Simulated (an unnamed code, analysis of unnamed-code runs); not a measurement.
## AlN (F-43m):V_Al (0), patterns of moments

Aim: which arrangement of moments on the neighbours of V_Al in AlN (F-43m) lies lowest at charge 0? Model: a cell of 54 host atoms with 1 Al taken out, one relaxed structure.

Main program and level: unnamed code; plane-wave PAW DFT, PBE; single point of a defect supercell from a chosen pattern of moments, total moment held; PAW set soft_1.

## Step 1: Starting point

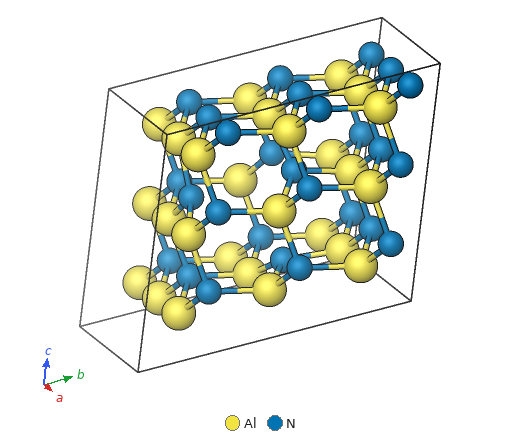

The starting structure, seen slightly off an axis (aluminium yellow, nitrogen blue).

The cell holds 53 atoms: 26 Al and 27 N. Its edges and angles: a = 9.339 Å, b = 9.339 Å, c = 9.339 Å, α = 60.0°, β = 60.0°, γ = 60.0°. It derives from AlN (space group F-43m). Nearest the centre at fractional (0.333, 0.667, 0.667): N30 at 2.15 Å, N18 at 2.15 Å, N35 at 2.15 Å, N34 at 2.16 Å, Al25 at 3.12 Å, Al13 at 3.12 Å, Al29 at 3.12 Å, Al31 at 3.12 Å.

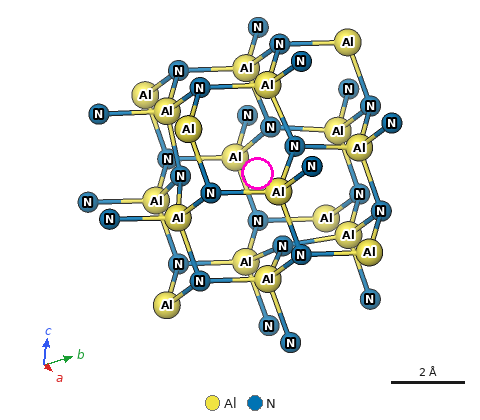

The atoms within 5 Å of the centre. A ring marks the centre wherever it is empty.

Coordinates:

```xyz
53
Lattice="0.0000 6.6037 6.6037 6.6037 0.0000 6.6037 6.6037 6.6037 0.0000" Properties=species:S:1:pos:R:3 pbc="T T T"
Al   -0.0022   -0.0007    0.0014
N     1.1005    1.0998    1.1019
Al    2.2010    2.2026    0.0015
N     3.3056    3.2987    1.1060
Al    4.4099    4.3941    0.0237
N     5.5052    5.4986    1.1059
Al    2.2011   -0.0007    2.2046
N     3.3055    1.1037    3.3009
Al    4.4030    2.2011    2.2033
N     5.5029    3.3012    3.3032
Al    6.6028    4.4011    2.2034
N     7.7002    5.4986    3.3009
Al    4.4099    0.0213    4.3962
N     5.5052    1.1037    5.5006
Al    6.6028    2.2012    4.4031
N     7.7002    3.2987    5.5006
Al    8.7824    4.3942    4.3963
N    10.0485    5.3592    5.3615
Al    0.0000    2.2003    2.2023
N     1.0996    3.3011    3.3033
Al    2.2233    4.3941    2.2104
N     3.3054    5.4986    3.3057
Al    4.4099    6.5807    2.2104
N     5.5029    7.7046    3.3033
Al    2.2232    2.2081    4.3962
N     3.3054    3.3036    5.5006
Al    4.4030    4.4010    4.4031
N     5.5004    5.4986    5.5005
Al    6.5958    6.5809    4.3963
N     7.5611    7.8467    5.3615
Al    4.4098    2.2081    6.5825
N     5.5028    3.3011    7.7065
Al    6.5958    4.3941    6.5826
N     7.5611    5.3590    7.8487
N    10.0486    7.8469    7.8489
Al   -0.0001    4.4020    4.4042
N     1.1004    5.5026    5.5047
Al    2.2009    6.6031    4.4021
N     3.3014    7.7036    5.5046
Al    4.4019    8.8041    4.4041
N     5.5029    9.9048    5.5038
Al    2.2009    4.3999    6.6052
N     3.3015    5.5026    7.7056
Al    4.4042    6.6031    6.6051
N     5.5005    7.7074    7.7096
Al    6.5960    8.8118    6.6274
N     7.7002    9.9074    7.7096
Al    4.4019    4.4021    8.8061
N     5.5029    5.5015    9.9069
Al    6.5960    6.6251    8.8138
N     7.7003    7.7074    9.9094
Al    8.7823    8.8119    8.8140
N     9.9061    9.9050    9.9070
```

The cell's shortest repeat is 9.3 Å.

## Step 2: The first start

Dangling bonds can carry their moments parallel or opposed, and an SCF tends to stay where it starts, so several patterns are tried without symmetry.

Starting moments of +1, −1 or 0 μB sit on N30, N18, N35 and N34; their sum is held.

File signs.q0_M3.pbe.0/input.yaml:

```yaml
crystal:
  lattice:
    - [0.0, 6.60374937, 6.60374937]
    - [6.60374937, 0.0, 6.60374937]
    - [6.60374937, 6.60374937, 0.0]
  atoms:
    - { symbol: Al, position: [0.00022332838, -7.63884e-06, -0.0003241471] }
    - { symbol: "N", position: [0.08338047368, 0.08347819547, 0.08316802747] }
    - { symbol: Al, position: [0.00023022123, -5.51375e-06, 0.33330196546] }
    - { symbol: "N", position: [0.08322043169, 0.08425305091, 0.41630356908] }
    - { symbol: Al, position: [0.00059570373, 0.00299069675, 0.66479914818] }
    - { symbol: "N", position: [0.08323204048, 0.08423587218, 0.74941892351] }
    - { symbol: Al, position: [0.00021557627, 0.33362170658, -0.00031759017] }
    - { symbol: "N", position: [0.08321440705, 0.41663114213, 0.08392499688] }
    - { symbol: Al, position: [0.00010790418, 0.33353747511, 0.33320720036] }
    - { symbol: "N", position: [0.08339779191, 0.41680335193, 0.41649250163] }
    - { symbol: Al, position: [0.00013656316, 0.33352886087, 0.66632441545] }
    - { symbol: "N", position: [0.08322785629, 0.41661978544, 0.74941990223] }
    - { symbol: Al, position: [0.00057389654, 0.66513256246, 0.00265864727] }
    - { symbol: "N", position: [0.08321911061, 0.74973481893, 0.0839146548] }
    - { symbol: Al, position: [0.00012119041, 0.66664030378, 0.33321179201] }
    - { symbol: "N", position: [0.08321557097, 0.74973182392, 0.41630753863] }
    - { symbol: Al, position: [0.00060644034, 0.66511391068, 0.66480355646] }
    - { symbol: "N", position: [0.05088976234, 0.76099408539, 0.76064521249], spin: 0.0 }
    - { symbol: Al, position: [0.33333864438, 0.00014807227, -0.0001448199] }
    - { symbol: "N", position: [0.41679728199, 0.08341790528, 0.08308698447] }
    - { symbol: Al, position: [0.33171789961, 0.00299366256, 0.33367366312] }
    - { symbol: "N", position: [0.41634519016, 0.08423569547, 0.41630221864] }
    - { symbol: Al, position: [0.33172372293, 0.00299584453, 0.66479177049] }
    - { symbol: "N", position: [0.41680679384, 0.08340570108, 0.74988930709] }
    - { symbol: Al, position: [0.33171531329, 0.33400422379, 0.00265490336] }
    - { symbol: "N", position: [0.41634084167, 0.41661209929, 0.083924256] }
    - { symbol: Al, position: [0.33323172, 0.33352873599, 0.33321249895] }
    - { symbol: "N", position: [0.41633242739, 0.41660866187, 0.4163097982] }
    - { symbol: Al, position: [0.33172824675, 0.33399879772, 0.66480489279] }
    - { symbol: "N", position: [0.42756467969, 0.38432272709, 0.76065474219], spin: 1.0 }
    - { symbol: Al, position: [0.33169677814, 0.66509100385, 0.00267818718] }
    - { symbol: "N", position: [0.41679115317, 0.7501927067, 0.08308864172] }
    - { symbol: Al, position: [0.33170225328, 0.66510089191, 0.33369840417] }
    - { symbol: "N", position: [0.42753505636, 0.76099353663, 0.38396991972], spin: -1.0 }
    - { symbol: "N", position: [0.42758192292, 0.76097620097, 0.76067339333], spin: 1.0 }
    - { symbol: Al, position: [0.66676319119, 0.00015553028, -0.00016524348] }
    - { symbol: "N", position: [0.75009387948, 0.08347721803, 0.08315813255] }
    - { symbol: Al, position: [0.66661035635, -4.74928e-06, 0.33329242375] }
    - { symbol: "N", position: [0.75009089718, 0.08347279988, 0.41646233294] }
    - { symbol: Al, position: [0.66677030732, 0.0001443003, 0.66642682789] }
    - { symbol: "N", position: [0.7500051284, 0.08342394986, 0.74987741] }
    - { symbol: Al, position: [0.66660200633, 0.33361215607, -0.00032854006] }
    - { symbol: "N", position: [0.75007722287, 0.41677157042, 0.08316958435] }
    - { symbol: Al, position: [0.66659689893, 0.33361061934, 0.33331085352] }
    - { symbol: "N", position: [0.75082043654, 0.41663221348, 0.41630829062] }
    - { symbol: Al, position: [0.66955968795, 0.33401876931, 0.66480543216] }
    - { symbol: "N", position: [0.75084677557, 0.4166156715, 0.74942202324] }
    - { symbol: Al, position: [0.66676104144, 0.66674167167, -0.00016200272] }
    - { symbol: "N", position: [0.74999273102, 0.75020314104, 0.08309920584] }
    - { symbol: Al, position: [0.66953282977, 0.66513248066, 0.33370103051] }
    - { symbol: "N", position: [0.75082269723, 0.74974439796, 0.4163015059] }
    - { symbol: Al, position: [0.66958796457, 0.66510857288, 0.6647941088] }
    - { symbol: "N", position: [0.75001975911, 0.75019306999, 0.7498804667] }
  host:
    repeats: [3, 3, 3]
    atoms:
      - { symbol: Al, position: [0.0, 0.0, 0.0] }
      - { symbol: "N", position: [0.25, 0.25, 0.25] }
  symmetry: { detect: false }
basis:
  ecutwfc: 420
  xc_grid: 2
hamiltonian:
  xc: pbe
  pseudopotentials: { kind: paw, paw: { folder: soft_1 } }
kpoints:
  mp_grid: { grid: [1, 1, 1] }
magnetization:
  spin_polarized: true
  initial_magnetization: 1
  spin_locking: { lock_magnetization: hard }
scf:
  occupations: { method: fermi_dirac, width: 0.01 }
  max_iter: 80
  lower_state_search: "off"
output:
  forces: true
```

Started as:

```bash
$ dft run input.yaml --threads 4 --pin off --max-ram 7536MiB --backend cpu --events-out ev --progress --plain --runs-dir out
```

Numbers of over 12 decimals in the logs are rounded to 6 here.

What it wrote:

```text
[... repeated set-up lines and file paths are left out, and long positions are rounded to six places ...]
Engine: dft, aarch64-unknown-linux-gnu
Pseudopotentials: kind: paw
Pseudopotential: Al, paw, valence charge 3, recommended cutoff 420 eV (normal), soft_1/Al.paw
Pseudopotential: N, paw, valence charge 5, recommended cutoff 420 eV (normal), soft_1/N.paw
Functional definition: PBE
  parameter kappa = 0.804
  parameter beta = 0.066725
  exchange = pbe_x(kappa = kappa, mu = beta*pi^2/3)
  correlation = pbe_c(beta = beta)
Crystal: 53 atoms, lattice volume = 575.972 Å³
Basis set: ecut = 420 eV, 11191 PW (Γ), exchange–correlation on 128×128×128 points (8 copies of the dense FFT grid, shifted against one another)
Bands: 160, of which v1, the nominal top of the filled ones, is band 107 counted from 1 (106 counted from 0)
Symmetry: 1 space group operations
k-points: 1
Non-local potential: Al, projectors of the file, l = 0: 2, l = 1: 2, l = 2: 1
Non-local potential: N, projectors of the file, l = 0: 2, l = 1: 2, l = 2: 1
PAW form: soft (Blöchl's): semilocal exchange-correlation on the pseudo side does not see the compensation charge
PAW one-centre angular grid: Al, 110 points (default); XC on 64 Gauss nodes
PAW one-centre angular grid: N, 110 points (default); XC on 64 Gauss nodes
Initial density: superposition of atomic densities (chi_scale 0.1, normalization cell, long waves kept (reshape's long-wave potential 0.09 eV rms))
Starting moments: Σ|m| = 3 μB on 3 of 53 sites
Initial wavefunctions: pseudopotential atomic-orbital guess
Functional: x = pbe(κ = 0.804, μ = 0.219515), c = pbe(β = 0.066725)
SCF iter   1: F=—  HF=-24441.280788 eV  |F-HF|=—  |Δ(HF+E_count)|=         —  Δρ=6.96e-2 (↑6.92e-2 ↓6.96e-2)  dr2=1.32e2  dr2_m=6.85e-1  M=1.000 μB ∫|m|=2.807 μB  β_m=0.30  ethr=3.10e-3  ⟨swp⟩=6.0  Hψ=1360  notcnv=0  defer=42
preconditioner: auto → Resta (q_TF=auto, 2.311 Å⁻¹)  ε∞=3.7  [insulator: Δε(μ)=0.520 eV  Ē_g=13.843 eV  σ=0.010 eV  W_gap=1.00  n_scr=112 (ndim 8)  ℏωp=22.6 eV  f_vac=0.000  D(μ)=0.00/eV (n_scr^D=0)  ε∞_Penn≈3.7]
spin=Collinear: Resta preconditioning applied to the charge; magnetization (m = ρ↑ − ρ↓) channel mixes plain (no charge-response kernel on spin).
SCF iter   2: F=—  HF=-24411.512165 eV  |F-HF|=—  |Δ(HF+E_count)|=    2.98e1  Δρ=3.56e-2 (↑3.45e-2 ↓3.56e-2)  dr2=3.38e1  dr2_m=3.32e-1  M=1.000 μB ∫|m|=2.273 μB  β_m=0.30  ethr=3.10e-3  ⟨swp⟩=3.0  Hψ=614  notcnv=0  defer=90
SCF iter   3: F=—  HF=-24404.209542 eV  |F-HF|=—  |Δ(HF+E_count)|=    7.30e0  Δρ=2.36e-2 (↑2.16e-2 ↓2.36e-2)  dr2=1.07e1  dr2_m=1.79e-1  M=1.000 μB ∫|m|=2.384 μB  β_m=0.30  ethr=3.10e-3  ⟨swp⟩=3.0  Hψ=475  notcnv=0  defer=90
SCF iter   4: F=—  HF=-24403.083503 eV  |F-HF|=—  |Δ(HF+E_count)|=    1.13e0  Δρ=1.52e-2 (↑1.52e-2 ↓1.48e-2)  dr2=2.66e0  dr2_m=1.30e-1  M=1.000 μB ∫|m|=2.673 μB  β_m=1.00  ethr=3.10e-3  ⟨swp⟩=2.0  Hψ=372  notcnv=0  defer=90
SCF iter   5: F=—  HF=-24403.331041 eV  |F-HF|=—  |Δ(HF+E_count)|=   2.48e-1  Δρ=1.35e-2 (↑1.35e-2 ↓1.18e-2)  dr2=5.56e0  dr2_m=8.29e-2  M=1.000 μB ∫|m|=2.144 μB  β_m=0.30  ethr=1.25e-3  ⟨swp⟩=2.5  Hψ=409  notcnv=0  defer=90
SCF iter   6: F=—  HF=-24402.971054 eV  |F-HF|=—  |Δ(HF+E_count)|=   3.60e-1  Δρ=3.72e-3 (↑2.21e-3 ↓3.72e-3)  dr2=8.53e-2  dr2_m=2.93e-2  M=1.000 μB ∫|m|=2.693 μB  β_m=0.30  ethr=1.25e-3  ⟨swp⟩=2.0  Hψ=373  notcnv=0  defer=90
SCF iter   7: F=—  HF=-24402.993796 eV  |F-HF|=—  |Δ(HF+E_count)|=   2.27e-2  Δρ=2.30e-3 (↑2.30e-3 ↓2.24e-3)  dr2=9.92e-3  dr2_m=2.27e-2  M=1.000 μB ∫|m|=2.740 μB  β_m=0.30  ethr=4.00e-5  ⟨swp⟩=2.0  Hψ=411  notcnv=0  defer=90
SCF iter   8: F=—  HF=-24403.009945 eV  |F-HF|=—  |Δ(HF+E_count)|=   1.61e-2  Δρ=2.28e-3 (↑2.28e-3 ↓1.60e-3)  dr2=8.93e-3  dr2_m=1.85e-2  M=1.000 μB ∫|m|=2.771 μB  β_m=0.30  ethr=4.66e-6  ⟨swp⟩=2.0  Hψ=411  notcnv=0  defer=90
[...]
SCF iter  11: F=—  HF=-24403.042530 eV  |F-HF|=—  |Δ(HF+E_count)|=   1.47e-2  Δρ=1.82e-3 (↑6.57e-4 ↓1.82e-3)  dr2=1.75e-2  dr2_m=7.70e-3  M=1.000 μB ∫|m|=2.835 μB  β_m=0.38  ethr=6.96e-7  ⟨swp⟩=3.0  Hψ=463  notcnv=0  defer=90
SCF iter  12: F=—  HF=-24403.049404 eV  |F-HF|=—  |Δ(HF+E_count)|=   6.87e-3  Δρ=7.32e-4 (↑4.54e-4 ↓7.32e-4)  dr2=2.24e-3  dr2_m=1.65e-3  M=1.000 μB ∫|m|=2.865 μB  β_m=0.75  ethr=6.96e-7  ⟨swp⟩=3.0  Hψ=615  notcnv=0  defer=90
SCF iter  13: F=—  HF=-24403.051501 eV  |F-HF|=—  |Δ(HF+E_count)|=   2.10e-3  Δρ=4.04e-4 (↑1.83e-4 ↓4.04e-4)  dr2=2.10e-3  dr2_m=2.41e-4  M=1.000 μB ∫|m|=2.876 μB  β_m=0.73  ethr=6.96e-7  ⟨swp⟩=3.0  Hψ=452  notcnv=0  defer=90
SCF iter  14: F=—  HF=-24403.051377 eV  |F-HF|=—  |Δ(HF+E_count)|=   1.24e-4  Δρ=1.04e-4 (↑1.04e-4 ↓8.51e-5)  dr2=5.79e-5  dr2_m=3.70e-5  M=1.000 μB ∫|m|=2.871 μB  β_m=0.80  ethr=6.96e-7  ⟨swp⟩=2.0  Hψ=421  notcnv=0  defer=90
SCF iter  15: F=—  HF=-24403.051953 eV  |F-HF|=—  |Δ(HF+E_count)|=   5.76e-4  Δρ=2.95e-5 (↑2.15e-5 ↓2.95e-5)  dr2=1.30e-5  dr2_m=1.03e-6  M=1.000 μB ∫|m|=2.873 μB  β_m=0.78  ethr=2.72e-8  ⟨swp⟩=2.5  Hψ=532  notcnv=0  defer=90
SCF iter  16: F=—  HF=-24403.051953 eV  |F-HF|=—  |Δ(HF+E_count)|=   4.98e-7  Δρ=1.76e-5 (↑1.76e-5 ↓1.09e-5)  dr2=3.74e-6  dr2_m=5.28e-7  M=1.000 μB ∫|m|=2.872 μB  β_m=0.73  ethr=6.11e-9  ⟨swp⟩=2.0  Hψ=421  notcnv=0  defer=90
SCF iter  17: F=—  HF=-24403.051953 eV  |F-HF|=—  |Δ(HF+E_count)|=   2.20e-7  Δρ=5.65e-6 (↑5.09e-6 ↓5.65e-6)  dr2=6.04e-7  dr2_m=4.15e-8  M=1.000 μB ∫|m|=2.872 μB  β_m=0.70  ethr=1.76e-9  ⟨swp⟩=2.5  Hψ=440  notcnv=0  defer=90
SCF iter  18: F=—  HF=-24403.051953 eV  |F-HF|=—  |Δ(HF+E_count)|=   2.81e-8  Δρ=3.45e-6 (↑2.81e-6 ↓3.45e-6)  dr2=2.47e-7  dr2_m=1.13e-8  M=1.000 μB ∫|m|=2.872 μB  β_m=0.64  ethr=2.84e-10  ⟨swp⟩=2.0  Hψ=396  notcnv=0  defer=90
SCF iter  19: F=-24403.051953 eV  HF=-24403.051953 eV  |F-HF|=1.43e-8  |Δ(HF+E_count)|=   1.59e-9  Δρ=1.21e-6 (↑1.14e-6 ↓1.21e-6)  dr2=3.42e-8  dr2_m=1.34e-9  M=1.000 μB ∫|m|=2.872 μB  ethr=4.69e-11  ⟨swp⟩=2.0  Hψ=932  notcnv=0
SCF 1 converged in 19 iterations: F = -24403.051953 eV  dr2 = 3.42e-8
[...]
SCF converged after 19 iterations
Stability checked in part: among states of this total moment the steps that led to this state did not find it unstable. No probe was made; neither looks for a lower state of another moment (fixed_total_moment; see scf.lower_state_search)
Magnetization: 1.0000 μB (107.0000 up, 106.0000 down)
Absolute magnetization: 2.8781 μB (∫|ρ↑−ρ↓|, with the PAW one-centre terms)
Spin contamination: 1.0114 ħ² per cell (⟨S²⟩ above its minimum at these occupations)
Per-site moments (μB) at R_I (Å): [(5.11728060967505e-5, 0.786772), (-5.933144191456913e-5, 0.786233), (-2.5135531763197246e-5, 0.786786), [... 50 left out ...]
Free energy (F): -24403.051953 eV
Harris-Foulkes:  -24403.051953 eV  (|F-HF|=1.43e-8)
Internal energy: -24403.051953 eV  (E = F + TS)
E sigma→0 (E₀):  -24403.051953 eV
Fermi energy:    7.254863 (↑ 7.174221, ↓ 7.372754) eV
--- Per-component energies (eV) ---
  E_band       = 310.236227
  E_kinetic    = 4192.633872
  E_local      = -5944.049857  (includes V_loc(G=0)·N_el)
  E_nonlocal   = 1190.380446
  E_hartree    = 2180.401379
  E_xc         = -2625.236680
  E_vxc        = -2844.003933  (∫ρ·V_xc dr)
  E_paw        = -15671.588719  (= ΣΔE_a)
  E_vpaw       = -645.550573  (= ΣTr[D̂ρ^β])
  E_aug_tail   = 0.023085  (compensation charges beyond the density's cutoff)
  E_ewald      = -7725.615479
  E_smearing   = -0.000000  (= −TS)
  E_closure    = 0.000000  (closes the sum)
  Σ components = -24403.051953   (vs F -24403.051953, Δ=0.00e0)
--- Forces (eV/Å), atoms counted from 1 ---
  atom   1  Al    -0.02565556    -0.00449308     0.00465066
  atom   2  N      0.00530093     0.01225933    -0.00449836
  [... 10 atoms left out ...]
  atom  13  Al    -0.06144654    -0.07820956     0.06235437
  [... 3 atoms left out ...]
  atom  17  Al     0.06968973     0.09712801     0.03708206
  atom  18  N     -0.01793920    -0.01768121     0.01606036
  [... 6 atoms left out ...]
  atom  25  Al    -0.07877194    -0.06055975     0.06134096
  [... 3 atoms left out ...]
  atom  29  Al     0.09768045     0.06971350     0.03607821
  atom  30  N     -0.01896365    -0.01852638     0.01710729
  atom  31  Al    -0.06072635    -0.06085740     0.08420346
  [... 2 atoms left out ...]
  atom  34  N     -0.08287190    -0.08112072     0.08259201
  atom  35  N     -0.01804075    -0.01861723     0.01860166
  [... 10 atoms left out ...]
  atom  46  Al     0.09636923    -0.03513566    -0.06894701
  [... 7 atoms left out ...]
  max |Σ_I F_I| component: 8.08e-5 eV/Å
```

Run time: 7.3 s. Hardware: 4 threads of Arm Neoverse V2, shared host; peak memory 0.82 GiB; 28 s of CPU time.

Forces of up to 0.26 eV/Å remain, so this geometry is not at rest at this level.

## Step 3: All starts

The runs differ in the starting moments and the total held.

| functional | start | total (μB) | E = F + TS over the lowest (eV) | N30 | N18 | N35 | N34 | ∫\|m\| (μB) |
| --- | --- | --- | --- | --- | --- | --- | --- | --- |
| PBE | 1 0 1 -1 | 1 | 0.226 | 0.37 | 0.37 | 0.37 | -0.48 | 2.88 |
| PBE | 1 1 -1 0 | 1 | 0.226 | 0.37 | 0.37 | -0.48 | 0.37 | 2.88 |
| PBE | 0 1 0 0 | 1 | 0.226 | 0.37 | 0.37 | -0.48 | 0.37 | 2.88 |
| PBE | 0 1 1 1 | 3 | 0.000 | 0.45 | 0.45 | 0.45 | 0.45 | 3.26 |
| PBE | 1 0 0 0 | 1 | 0.226 | 0.37 | 0.37 | -0.48 | 0.37 | 2.88 |
| PBE | 1 1 1 0 | 3 | 0.000 | 0.45 | 0.45 | 0.45 | 0.45 | 3.26 |

## Step 4: What came out

```yaml
lowest_total_moment_pbe: 3 μB
next_total_moment_pbe: 1 μB, 0.226 eV higher
```

What this shows: Under PBE the 6 starts end in 2 distinct energies; a total of 3 μB lies lowest, 0.226 eV under 1 μB. In the lowest state the spheres of these neighbours hold 1.80 of the 3 μB. All runs stand on the structure relaxed at a total moment of 3 μB, which favours that state; relaxing each could change the order of states within some tenths of an eV. What this leaves open: sampling at the zone centre alone can move energies of charged and open-shell states by tenths of an eV or more in cells of this size; PBE makes the gap too small and tends to spread out bound carriers; force components of up to 0.18 eV/Å remain in a run at the final settings.

[Logs are printed without paths, hosts, clocks, repeated set-up lines and the standing remarks that a program may print on its own settings, such as how far it seeks lower states.]

[Hosts, paths, dates, database ids (printed as entryN), source tags and the programs' standing remarks are cut or masked in the printed files.]

[For some hosts the program warned that the k-mesh of the response run may be too coarse for force constants and the static dielectric constant; such warnings are not shown here.]
